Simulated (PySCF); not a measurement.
**C5H7B: spin-spin couplings at several levels of theory**

How much do the spin-spin couplings of C5H7B (`BC1=CC/1=C/C`) depend on the level of theory, and what does each level cost?

Computed with PySCF 2.14.0, with density-fitted response routines of our own, on a single molecule in the gas phase. Atoms count from 0, in the outputs and in this text.

**1. The molecule as given**

13 atoms, charge 0, multiplicity 1; geometry from: GFN2-xTB. The atoms were then displaced at random by about 0.01 Å, so the start is not that level's minimum.

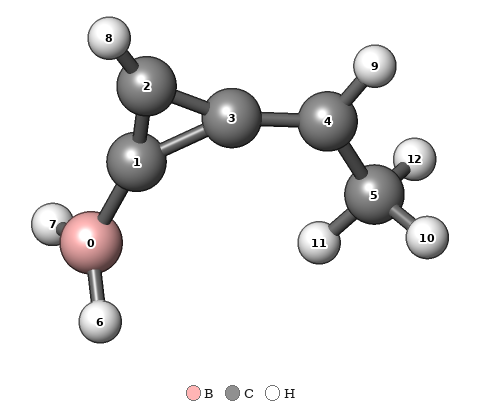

As it starts; boron pink, carbon grey, hydrogen white, atoms numbered.

**2. Relaxing the molecule at PBE0-D3(BJ)/def2-SVP**

Job settings and geometry (Å):

```
{"job": {"xc": "PBE0", "basis": "def2-SVP", "d3": "d3bj", "grid": 1, "shake": 0.01, "kind": "geom"}, "charge": 0, "multiplicity": 1}
B      2.079520    -1.027830    -0.161120
C      1.409810     0.333200    -0.092680
C      1.230420     1.660110    -0.057670
C      0.071140     0.936470     0.017940
C     -1.250520     0.699670     0.113720
C     -1.856840    -0.661480     0.104750
H      2.021470    -1.610090    -1.165630
H      2.575670    -1.459820     0.780510
H      1.721850     2.615260    -0.115740
H     -1.934930     1.533780     0.251060
H     -2.541620    -0.780710    -0.729570
H     -1.067130    -1.420370     0.035420
H     -2.453020    -0.835070     1.008680
```

The run is started by

```console
> OMP_NUM_THREADS=1 python probes_run.py task.json out
```

The driver reads the jobs from task.json and runs them one after another.

The program printed:

```text
step   0  E = -219.02958782  max force = 0.051006
step   1  E = -219.03194882  max force = 0.015853
step   2  E = -219.03297547  max force = 0.013989
step   3  E = -219.03389305  max force = 0.010541
step   4  E = -219.03451904  max force = 0.005052
step   5  E = -219.03475394  max force = 0.003815
step   6  E = -219.03483992  max force = 0.002144
step   7  E = -219.03490426  max force = 0.001730
step   8  E = -219.03493099  max force = 0.001406
step   9  E = -219.03495301  max force = 0.000970
step  10  E = -219.03496549  max force = 0.000759
step  11  E = -219.03497541  max force = 0.000569
step  12  E = -219.03498103  max force = 0.000410
optimisation converged
```

Wall time 65 s (1 thread of Arm Neoverse V1, shared host); peak memory 0.51 GiB.

Along the way:

```csv
step,energy from step 0 (eV),largest force component (eV/Å)
0,0.0000,2.6228
1,-0.0642,0.8152
2,-0.0922,0.7193
3,-0.1172,0.5420
4,-0.1342,0.2598
5,-0.1406,0.1962
6,-0.1429,0.1102
7,-0.1447,0.0890
8,-0.1454,0.0723
9,-0.1460,0.0499
10,-0.1463,0.0390
11,-0.1466,0.0293
12,-0.1468,0.0211
```

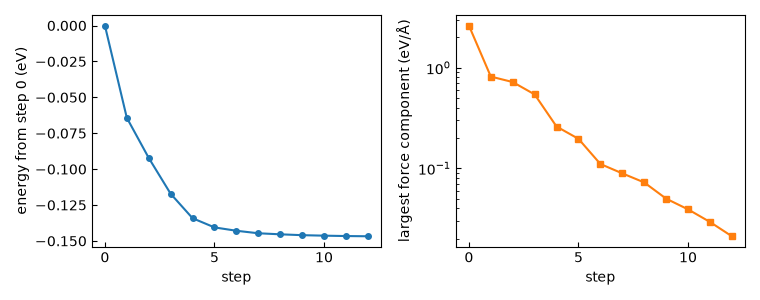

Energy and largest force along the relaxation.

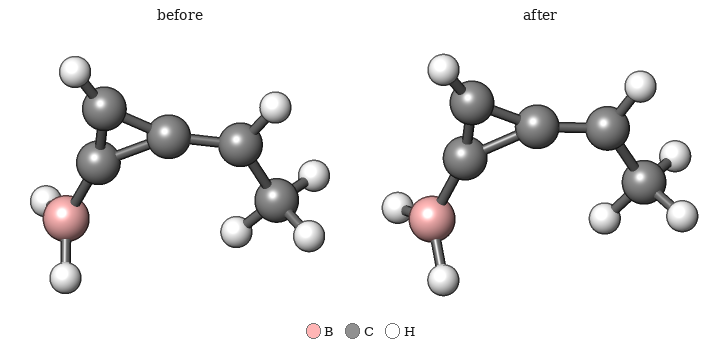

Before and after, at one scale.

Close pairs (by a distance rule), those that changed most:

```csv
bond,before (Å),after (Å),change (Å)
B0–H7,1.149,1.207,+0.059
B0–H6,1.163,1.208,+0.046
C2–C3,1.369,1.406,+0.037
C5–H10,1.086,1.104,+0.018
C1–C3,1.472,1.490,+0.017
C3–C4,1.346,1.331,-0.015
C2–H8,1.076,1.089,+0.013
B0–C1,1.518,1.508,-0.010
```

The next job starts from the end point, and lists it.

```csv
at the end point,value
point group (found at 0.08 Å tolerance),C1
"rotational constants (GHz, main isotopes)","6.217, 2.710, 1.939"
dipole moment (D),1.18
```

**3. Spin-spin couplings: HF/pcJ-1**

Job settings and geometry (Å):

```
{"job": {"kind": "j", "xc": "HF", "basis": "pcJ-1"}, "charge": 0, "multiplicity": 1}
B      1.997804    -0.980240    -0.458989
C      1.332272     0.350391    -0.211421
C      1.142049     1.665806    -0.128557
C     -0.014791     0.901925     0.105282
C     -1.289436     0.649395     0.395471
C     -1.895581    -0.717479     0.440985
H      1.717489    -1.596859    -1.459369
H      2.748952    -1.458640     0.356307
H      1.604658     2.635271    -0.306837
H     -1.928594     1.507866     0.629401
H     -2.681347    -0.850317    -0.323049
H     -1.135344    -1.495113     0.265627
H     -2.366820    -0.925348     1.417005
```

With the program's defaults for keys left out, this is: HF/pcJ-1 indirect spin-spin coupling, non-relativistic, gas phase.

The program printed:

```text
final grid: 104856 points
cycle   1  E = -217.8786421574  dE =  1.449e+00  |g| = 4.443e-01  |ddm| = 2.941e+00
cycle   2  E = -217.9512597039  dE = -7.262e-02  |g| = 1.649e-01  |ddm| = 6.252e-01
cycle   3  E = -217.9588851037  dE = -7.625e-03  |g| = 7.634e-02  |ddm| = 2.261e-01
cycle   4  E = -217.9607578097  dE = -1.873e-03  |g| = 1.302e-02  |ddm| = 1.016e-01
cycle   5  E = -217.9608301222  dE = -7.231e-05  |g| = 3.874e-03  |ddm| = 1.908e-02
cycle   6  E = -217.9608428172  dE = -1.270e-05  |g| = 1.710e-03  |ddm| = 8.555e-03
cycle   7  E = -217.9608454085  dE = -2.591e-06  |g| = 5.324e-04  |ddm| = 4.431e-03
cycle   8  E = -217.9608457397  dE = -3.312e-07  |g| = 2.259e-04  |ddm| = 1.734e-03
cycle   9  E = -217.9608457848  dE = -4.509e-08  |g| = 8.106e-05  |ddm| = 6.265e-04
cycle  10  E = -217.9608457937  dE = -8.948e-09  |g| = 3.630e-05  |ddm| = 2.709e-04
cycle  11  E = -217.9608457954  dE = -1.676e-09  |g| = 1.309e-05  |ddm| = 1.407e-04
cycle  12  E = -217.9608457956  dE = -1.624e-10  |g| = 6.185e-06  |ddm| = 3.253e-05
converged SCF energy = -217.9608457956

Indirect spin-spin couplings (Hz)
  i      j    bonds     total        FC       PSO       DSO        SD
  0 B    1 C    1    140.548   141.367    -2.119     0.196     1.103
  0 B    2 C    2    -43.614   -42.791    -0.218    -0.148    -0.456
  0 B    3 C    2     14.611    14.761    -0.344    -0.063     0.257
  0 B    4 C    3    -13.651   -13.317     0.014    -0.054    -0.294
  0 B    5 C    4      5.101     5.101    -0.013    -0.003     0.016
  0 B    6 H    1    176.245   176.835    -1.256     0.332     0.334
  0 B    7 H    1    174.693   175.280    -1.249     0.317     0.345
  0 B    8 H    3     25.069    25.188     0.446    -0.492    -0.074
  0 B    9 H    4      6.560     6.578     0.394    -0.406    -0.006
  0 B   10 H    5     -7.043    -7.031     0.150    -0.158    -0.004
  0 B   11 H    5     -0.805    -0.933    -0.214     0.327     0.016
  0 B   12 H    5     -6.106    -6.116     0.177    -0.173     0.005
  1 C    2 C    1    163.094   170.453    -7.508     0.150         -
  1 C    3 C    1    -15.506   -13.380    -2.308     0.182         -
  1 C    4 C    2     17.069    18.530    -1.383    -0.078         -
  1 C    5 C    3     -5.908    -5.857    -0.036    -0.014         -
  1 C    6 H    2    -38.357   -38.010    -0.293    -0.053         -
  1 C    7 H    2    -34.648   -34.290    -0.286    -0.073         -
  1 C    8 H    2    -62.786   -61.945    -0.071    -0.771         -
  1 C    9 H    3     -0.459     0.147    -0.126    -0.479         -
  1 C   10 H    4     12.106    12.213     0.088    -0.195         -
  1 C   11 H    4      1.139     1.182    -0.250     0.206         -
  1 C   12 H    4     10.664    10.780     0.093    -0.209         -
  2 C    3 C    1    114.205   117.075    -3.050     0.180         -
  2 C    4 C    2    -41.002   -39.854    -1.039    -0.109         -
  2 C    5 C    3     21.466    21.545     0.004    -0.083         -
  2 C    6 H    3     50.905    50.864     0.372    -0.331         -
  2 C    7 H    3     45.004    45.028     0.270    -0.294         -
  2 C    8 H    1    347.785   348.571    -1.494     0.708         -
  2 C    9 H    3     21.839    22.018     0.057    -0.236         -
  2 C   10 H    4    -20.797   -20.738     0.249    -0.308         -
  2 C   11 H    4     -3.269    -3.078     0.070    -0.261         -
  2 C   12 H    4    -18.407   -18.344     0.254    -0.317         -
  3 C    4 C    1    202.259   209.255    -7.229     0.233         -
  3 C    5 C    2    -26.843   -26.631    -0.191    -0.021         -
  3 C    6 H    3    -18.531   -18.438     0.017    -0.110         -
  3 C    7 H    3    -16.079   -15.989     0.121    -0.211         -
  3 C    8 H    2    -17.370   -17.306     0.611    -0.675         -
  3 C    9 H    2    -39.695   -38.274    -1.146    -0.276         -
  3 C   10 H    3     38.554    38.674     0.169    -0.290         -
  3 C   11 H    3     12.774    13.101    -0.464     0.136         -
  3 C   12 H    3     33.541    33.644     0.215    -0.318         -
  4 C    5 C    1    102.251   102.799    -0.721     0.173         -
  4 C    6 H    4     13.204    13.287     0.029    -0.112         -
  4 C    7 H    4     12.056    12.125     0.106    -0.176         -
  4 C    8 H    3     11.701    11.980     0.124    -0.402         -
  4 C    9 H    1    227.163   225.425     0.929     0.809         -
  4 C   10 H    2    -43.848   -43.858     0.214    -0.204         -
  4 C   11 H    2    -18.995   -18.924     0.120    -0.190         -
  4 C   12 H    2    -39.445   -39.434     0.190    -0.201         -
  5 C    6 H    5     -5.075    -5.060    -0.021     0.006         -
  5 C    7 H    5     -4.734    -4.717     0.058    -0.075         -
  5 C    8 H    4     -4.473    -4.454     0.300    -0.318         -
  5 C    9 H    2    -11.898   -11.875     0.334    -0.358         -
  5 C   10 H    1    171.716   170.103     1.067     0.546         -
  5 C   11 H    1    156.724   155.063     1.056     0.605         -
  5 C   12 H    1    168.870   167.254     1.071     0.545         -
  6 H    7 H    2    -25.579   -25.398     1.850    -2.032         -
  6 H    8 H    4    -29.554   -29.483     1.108    -1.180         -
  6 H    9 H    5     -7.163    -7.071     0.914    -1.006         -
  6 H   10 H    6      7.022     7.067     0.116    -0.161         -
  6 H   11 H    6      0.946     0.869    -0.851     0.929         -
  6 H   12 H    6      6.516     6.575     0.548    -0.607         -
  7 H    8 H    4    -27.484   -27.414     0.980    -1.050         -
  7 H    9 H    5     -6.574    -6.481     0.913    -1.005         -
  7 H   10 H    6      6.771     6.839     0.619    -0.687         -
  7 H   11 H    6      0.849     0.824    -0.292     0.317         -
  7 H   12 H    6      5.726     5.783     0.364    -0.421         -
  8 H    9 H    4     -5.505    -5.402     0.713    -0.816         -
  8 H   10 H    5      8.406     8.498     0.976    -1.068         -
  8 H   11 H    5      0.915     1.037     1.064    -1.187         -
  8 H   12 H    5      6.959     7.051     1.033    -1.124         -
  9 H   10 H    3     19.386    19.490     0.916    -1.019         -
  9 H   11 H    3     18.111    18.187     2.790    -2.866         -
  9 H   12 H    3     18.044    18.137     0.713    -0.806         -
 10 H   11 H    2    -31.635   -31.644     2.508    -2.499         -
 10 H   12 H    2    -41.811   -41.851     2.629    -2.589         -
 11 H   12 H    2    -30.759   -30.760     2.536    -2.536         -
```

Run time: 31 s. Hardware: 1 thread of Arm Neoverse V1, shared host; peak memory 0.84 GiB.

A normal end doesn't make this result sound: the reference is near a triplet instability, so Fermi-contact and spin-dipole terms are unreliable.

**4. Spin-spin couplings: LDA/pcJ-1**

Settings changed since step 3:

```diff
@@ -1,2 +1,2 @@
-{"job": {"kind": "j", "xc": "HF", "basis": "pcJ-1"}, "charge": 0, "multiplicity": 1}
+{"job": {"kind": "j", "xc": "LDA", "basis": "pcJ-1"}, "charge": 0, "multiplicity": 1}
 B      1.997804    -0.980240    -0.458989
```

Level: LDA/pcJ-1 indirect spin-spin coupling, non-relativistic, gas phase.

The program printed:

```text
coarse grid: 10856 points
cycle   1  E = -217.2147382182  dE =  5.307e-01  |g| = 5.601e-01  |ddm| = 3.114e+00
cycle   2  E = -216.8291364166  dE =  3.856e-01  |g| = 1.160e+00  |ddm| = 1.679e+00
cycle   3  E = -217.2504523369  dE = -4.213e-01  |g| = 3.703e-01  |ddm| = 1.557e+00
cycle   4  E = -217.2946087060  dE = -4.416e-02  |g| = 1.524e-01  |ddm| = 5.211e-01
cycle   5  E = -217.2979935350  dE = -3.385e-03  |g| = 9.771e-02  |ddm| = 1.887e-01
cycle   6  E = -217.3001484005  dE = -2.155e-03  |g| = 2.676e-02  |ddm| = 8.948e-02
cycle   7  E = -217.3003521261  dE = -2.037e-04  |g| = 6.167e-03  |ddm| = 2.809e-02
cycle   8  E = -217.3003602729  dE = -8.147e-06  |g| = 2.609e-03  |ddm| = 7.126e-03
final grid: 104856 points
cycle   9  E = -217.3669499910  dE = -1.403e-04  |g| = 8.798e-03  |ddm| = 3.458e-02
cycle  10  E = -217.3668725773  dE =  7.741e-05  |g| = 1.864e-02  |ddm| = 2.218e-02
cycle  11  E = -217.3669624662  dE = -8.989e-05  |g| = 3.043e-03  |ddm| = 1.857e-02
cycle  12  E = -217.3669643571  dE = -1.891e-06  |g| = 1.605e-03  |ddm| = 3.791e-03
cycle  13  E = -217.3669649702  dE = -6.131e-07  |g| = 2.035e-04  |ddm| = 1.209e-03
cycle  14  E = -217.3669649800  dE = -9.777e-09  |g| = 7.137e-05  |ddm| = 2.330e-04
cycle  15  E = -217.3669649811  dE = -1.160e-09  |g| = 2.623e-05  |ddm| = 7.453e-05
cycle  16  E = -217.3669649813  dE = -1.702e-10  |g| = 7.313e-06  |ddm| = 3.003e-05
converged SCF energy = -217.3669649813

Indirect spin-spin couplings (Hz)
  i      j    bonds     total        FC       PSO       DSO        SD
  0 B    1 C    1     68.834    71.834    -3.473     0.203     0.270
  0 B    2 C    2     -0.115     0.591    -0.564    -0.148     0.005
  0 B    3 C    2     -1.162    -0.422    -0.664    -0.062    -0.014
  0 B    4 C    3     -0.082     0.100     0.031    -0.054    -0.159
  0 B    6 H    1    111.911   112.565    -1.554     0.390     0.510
  0 B    7 H    1    112.431   113.085    -1.555     0.375     0.526
  0 B    8 H    3      0.686     0.753     0.395    -0.490     0.027
  0 B    9 H    4      0.594     0.637     0.422    -0.406    -0.060
  0 B   10 H    5     -0.289    -0.287     0.150    -0.158     0.007
  0 B   11 H    5      0.171     0.016    -0.192     0.322     0.025
  0 B   12 H    5     -0.240    -0.270     0.180    -0.173     0.024
  1 C    2 C    1     25.212    33.122    -8.064     0.154         -
  1 C    3 C    1     -5.855    -3.976    -2.068     0.189         -
  1 C    4 C    2     -2.592    -1.354    -1.160    -0.078         -
  1 C    5 C    3      1.942     2.017    -0.060    -0.014         -
  1 C    6 H    2      3.214     3.751    -0.485    -0.051         -
  1 C    7 H    2      4.209     4.733    -0.454    -0.070         -
  1 C    8 H    2      2.652     3.633    -0.217    -0.764         -
  1 C    9 H    3      5.030     5.502     0.005    -0.477         -
  1 C   10 H    4     -0.417    -0.318     0.095    -0.194         -
  1 C   11 H    4     -0.277    -0.233    -0.252     0.208         -
  1 C   12 H    4     -0.239    -0.131     0.099    -0.207         -
  2 C    3 C    1     27.932    31.942    -4.195     0.185         -
  2 C    4 C    2     -0.192     0.714    -0.796    -0.109         -
  2 C    5 C    3      4.029     4.078     0.033    -0.083         -
  2 C    6 H    3      2.638     2.664     0.304    -0.329         -
  2 C    7 H    3      0.506     0.605     0.193    -0.292         -
  2 C    8 H    1    199.313   199.593    -1.041     0.762         -
  2 C    9 H    3      0.895     1.043     0.087    -0.235         -
  2 C   10 H    4      0.534     0.583     0.258    -0.307         -
  2 C   12 H    4     -0.539    -0.478     0.256    -0.316         -
  3 C    4 C    1     93.604    99.559    -6.194     0.239         -
  3 C    5 C    2      1.951     2.068    -0.096    -0.021         -
  3 C    6 H    3     -0.766    -0.669     0.011    -0.107         -
  3 C    7 H    3     -0.121     0.029     0.060    -0.209         -
  3 C    8 H    2      4.840     5.042     0.468    -0.670         -
  3 C    9 H    2     10.523    11.772    -0.979    -0.270         -
  3 C   10 H    3      5.047     5.164     0.172    -0.289         -
  3 C   11 H    3      8.795     9.138    -0.482     0.139         -
  3 C   12 H    3      3.911     4.003     0.225    -0.317         -
  4 C    5 C    1     33.813    34.641    -1.004     0.177         -
  4 C    8 H    3     -0.797    -0.611     0.215    -0.401         -
  4 C    9 H    1    131.765   129.923     1.007     0.836         -
  4 C   10 H    2     -2.672    -2.695     0.224    -0.201         -
  4 C   11 H    2     -3.061    -3.010     0.136    -0.186         -
  4 C   12 H    2     -3.134    -3.114     0.179    -0.199         -
  5 C    6 H    5     -0.156    -0.125    -0.037     0.006         -
  5 C    7 H    5     -0.180    -0.155     0.050    -0.075         -
  5 C    8 H    4      1.323     1.324     0.317    -0.318         -
  5 C    9 H    2      4.924     4.970     0.310    -0.355         -
  5 C   10 H    1    101.698    99.805     1.314     0.579         -
  5 C   11 H    1     98.257    96.344     1.281     0.633         -
  5 C   12 H    1    100.832    98.940     1.315     0.576         -
  6 H    7 H    2     -7.553    -7.404     1.840    -1.989         -
  6 H    8 H    4     -2.594    -2.522     1.101    -1.173         -
  6 H    9 H    5     -1.054    -0.977     0.924    -1.002         -
  6 H   10 H    6      0.533     0.576     0.115    -0.157         -
  6 H   12 H    6      0.915     0.969     0.550    -0.603         -
  7 H    8 H    4     -2.398    -2.321     0.965    -1.043         -
  7 H    9 H    5     -1.062    -0.984     0.925    -1.002         -
  7 H   10 H    6      0.761     0.822     0.622    -0.684         -
  7 H   12 H    6      0.508     0.562     0.364    -0.418         -
  8 H    9 H    4     -0.355    -0.269     0.722    -0.808         -
  8 H   10 H    5      0.480     0.559     0.985    -1.064         -
  9 H   10 H    3      1.877     1.973     0.905    -1.002         -
  9 H   11 H    3      9.354     9.430     2.780    -2.857         -
  9 H   12 H    3      3.487     3.578     0.699    -0.790         -
 10 H   11 H    2     -9.618    -9.702     2.539    -2.454         -
 10 H   12 H    2    -11.750   -11.864     2.655    -2.541         -
 11 H   12 H    2     -8.501    -8.577     2.565    -2.489         -
```

Wall time 22 s (1 thread of Arm Neoverse V1, shared host); peak memory 0.77 GiB.

Couplings of 1 Hz or more, nine at most for each number of bonds, with means over like pairs (isotopes 11B, 13C, 1H):

```csv
pair,bonds,J (Hz),Fermi contact (Hz),dihedral (°)
C2–H8,1,199.3,199.6,–
C4–H9,1,131.8,129.9,–
B0–H6,1,112.2,112.8,–
C5–H10,1,100.3,98.4,–
C3–C4,1,93.6,99.6,–
B0–C1,1,68.8,71.8,–
C4–C5,1,33.8,34.6,–
C2–C3,1,27.9,31.9,–
C1–C2,1,25.2,33.1,–
C3–H9,2,10.5,11.8,–
H10–H11,2,-10.0,-10.0,–
H6–H7,2,-7.6,-7.4,–
C5–H9,2,4.9,5.0,–
C3–H8,2,4.8,5.0,–
C1–H6,2,3.7,4.2,–
C4–H10,2,-3.0,-2.9,–
C1–H8,2,2.7,3.6,–
C1–C4,2,-2.6,-1.4,–
C3–H10,3,5.9,6.1,–
C1–H9,3,5.0,5.5,176
H9–H10,3,4.9,5.0,–
C2–C5,3,4.0,4.1,179
C1–C5,3,1.9,2.0,-4
C2–H6,3,1.6,1.6,–
H6–H8,4,-2.5,-2.4,–
C5–H8,4,1.3,1.3,–
```

The spin-dipole term was solved for some atoms only; pairs without it lack that part.

Quadrupole couplings from the field gradients of the same density:

```csv
atom,isotope,eQq/h (MHz),η
B0,11B,5.145,0.07
```

[end of part 1 of 4]
